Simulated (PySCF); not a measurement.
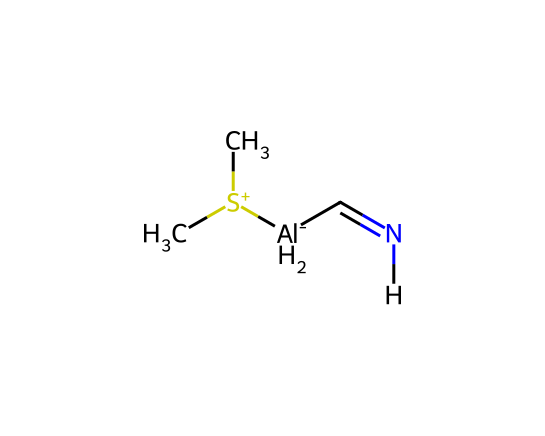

A structural formula.

**Write the SMILES.**

[H]/N=[CH]\[AlH2-][S+](C)C

**Give the formula, hydrogens included.**

C3H10AlNS.

**An optimisation with GFN2-xTB gave a structure of which point group?**

C1. Other conformers may differ.

The parts below concern this one geometry. Atoms keep their numbers from picture to picture. The geometry was computed by an optimisation with GFN2-xTB. No frequency run is at hand to confirm it as a minimum.

### Shape

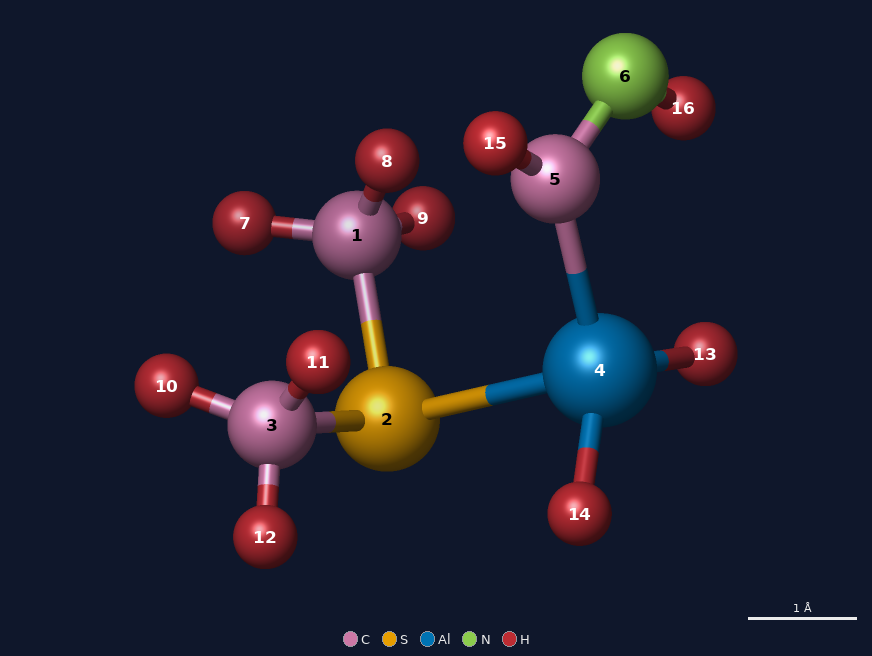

Atoms carry their numbers in the input. No frequency run is at hand to confirm it as a minimum.

What are the angles C1–S2–C3, C1–S2–Al4, S2–C1–H8, S2–C1–H9, S2–C3–H10, S2–Al4–H13, S2–Al4–H14, C3–S2–Al4, Al4–C5–N6, Al4–C5–H15, C5–Al4–H13, C5–Al4–H14?

```
     angle  degrees
  C1–S2–C3    100.2
 C1–S2–Al4     97.1
  S2–C1–H8    110.6
  S2–C1–H9    106.8
 S2–C3–H10    109.1
S2–Al4–H13     94.2
S2–Al4–H14     92.3
 C3–S2–Al4     90.7
 Al4–C5–N6    112.4
Al4–C5–H15    135.4
C5–Al4–H13    111.7
C5–Al4–H14    121.2
```

### Spin–spin coupling

No frequency run is at hand to confirm it as a minimum. Properties computed with B3LYP/pcJ-1 indirect spin-spin coupling, non-relativistic, gas phase (PySCF 2.14.0). Isotopes: 27Al, 13C, 1H, 15N, 33S.

Give the spin–spin coupling constants of these pairs, with the number of bonds between them: C5/N6, N6/H16, Al4/N6, N6/H15, N6/H13.

| pair | bonds apart | J (Hz) |
| --- | --- | --- |
| C5, N6 | 1 | 3.6 |
| N6, H16 | 1 | −43.5 |
| Al4, N6 | 2 | −1.2 |
| N6, H15 | 2 | −8.5 |
| N6, H13 | 3 | −1.7 |

### Electronic properties

No frequency run is at hand to confirm it as a minimum. Properties computed with B3LYP/pcJ-1, gas phase (PySCF 2.14.0).

**Estimate the dipole moment.**

4.52 D.

### Quadrupole coupling

No frequency run is at hand to confirm it as a minimum. Electric field gradients from the ground-state density, B3LYP/pcJ-1 (PySCF 2.14.0), non-relativistic apart from any core potentials.

Give the largest field-gradient component, the quadrupole coupling constant and the asymmetry for 33S at S2 (Q = −67.81 mb), 27Al at Al4 (Q = 146.6 mb), 14N at N6 (Q = 20.44 mb), 2H at H7 (Q = 2.86 mb), 2H at H8 (Q = 2.86 mb), 2H at H9 (Q = 2.86 mb), 2H at H10 (Q = 2.86 mb).

```
atom  V_zz (a.u.)  e²qQ/h (MHz)     η
  S2       −2.374          37.8  0.74
 Al4        0.977          33.7  0.33
  N6       −1.119         −5.37  0.57
  H7        0.302         0.203  0.05
  H8        0.285         0.192  0.06
  H9        0.301         0.202  0.06
 H10        0.302         0.203  0.06
```

The geometry is semi-empirical. Around Al such bond lengths and angles can be off by a tenth of an ångström or more and by several degrees, and values that hang on the shape move with them.

The B3LYP/pcJ-1 indirect spin-spin coupling run behind this (16 atoms in its input) took 89 s (wall time) on one thread (processor not recorded).
